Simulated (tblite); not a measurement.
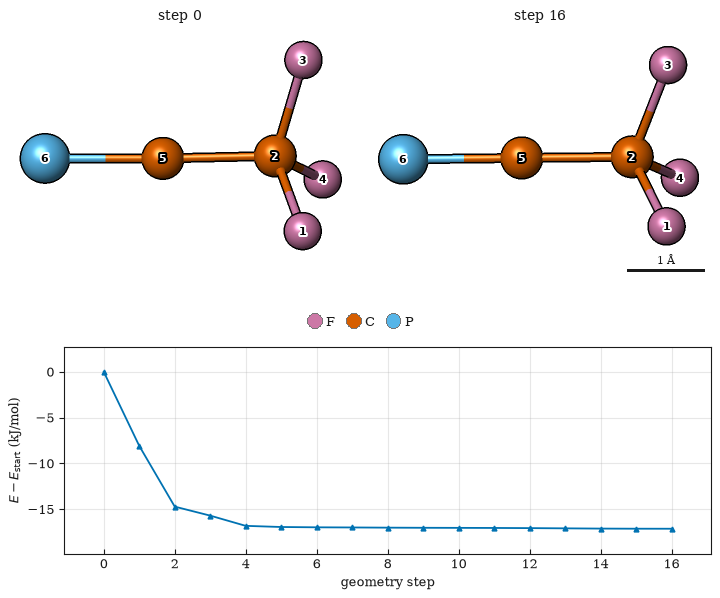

First and last geometry of a relaxation of C₂PF₃, with the history of the run. Style: ball-and-stick. Shown face on.

These are results of tblite 0.8.0, GFN2-xTB geometry optimisation, gas phase, not measurements. 

### Read the history and describe the run.

It converged. F3 moves most after the best rigid fit: 0.089 Å. By element the largest moves are F 0.089 Å, P 0.041 Å, C 0.041 Å. Near-neighbour distances that change, for instance: C2–F4 1.392 → 1.348 Å, F1–C2 1.377 → 1.348 Å, C2–C5 1.471 → 1.445 Å, C2–F3 1.364 → 1.348 Å. Bond angles that change, for instance: F1–C2–F3 112.9° → 106.4°, F1–C2–C5 107.6° → 112.5°, F3–C2–F4 109.7° → 106.3°. The energy falls by 17.1 kJ/mol in 16 geometry steps. Cost: 0.09 s on 1 thread of Arm Neoverse N1, with other jobs on the host.

```tsv
step	E − E(0), kJ/mol
0	0.00
1	-8.08
2	-14.71
3	-15.70
4	-16.81
5	-16.94
6	-16.97
7	-16.99
8	-17.01
9	-17.02
10	-17.03
11	-17.04
12	-17.06
13	-17.09
14	-17.11
15	-17.12
16	-17.13
```
